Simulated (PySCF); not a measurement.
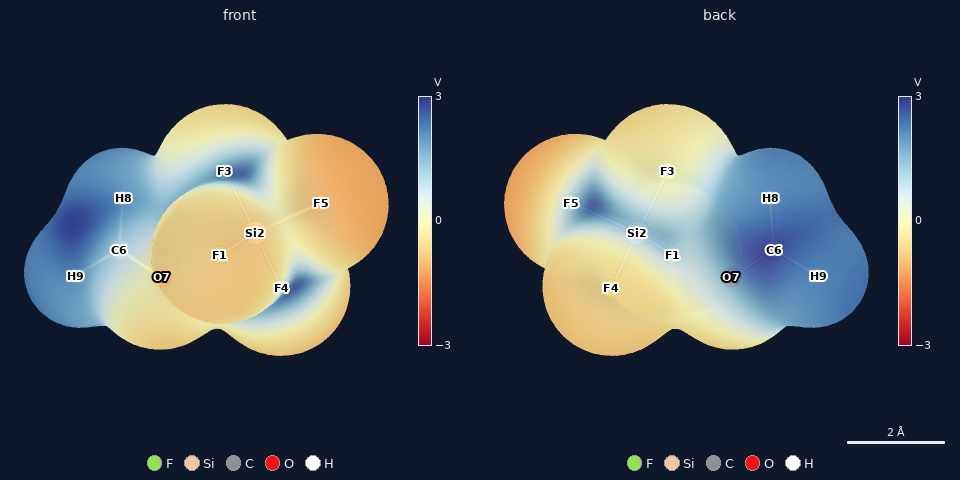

Figure. SiF4···CH2O (SMILES F[Si](F)(F)F.C=O). The electrostatic potential painted on the density surface at 0.004 e/bohr³, seen from the front and from behind; red is negative and blue positive.

Geometry: PBE0-D3(BJ)/def2-SVPD.

Computed with wB97M-D3(BJ)/def2-SVPD, SCF density, gas phase in PySCF.

```xyz
9

F     0.5153    1.0279   -1.2622
Si    0.5687    0.0626    0.0139
F     1.1958    0.7089    1.3491
F     0.9357   -1.4741   -0.2431
F    -0.9888   -0.0282    0.4214
C     3.6788    0.6752    0.0382
O     2.7789    0.1908   -0.6038
H     3.5035    1.0956    1.0481
H     4.7055    0.7081   -0.3759
```

### Which sites attract a positive test charge, and which a negative one?

A positive charge is drawn to the negative regions and a negative charge to the positive ones. The most negative region (about −1.2 V) lies over F5, the most positive (about +2.8 V) over the π face of C6.

Run time: the PySCF run behind this (9 atoms in its input) took 53 s of wall time on one thread of Arm Neoverse V1, with a peak memory of 0.77 GiB. The host was shared with other jobs, which can slow a run.
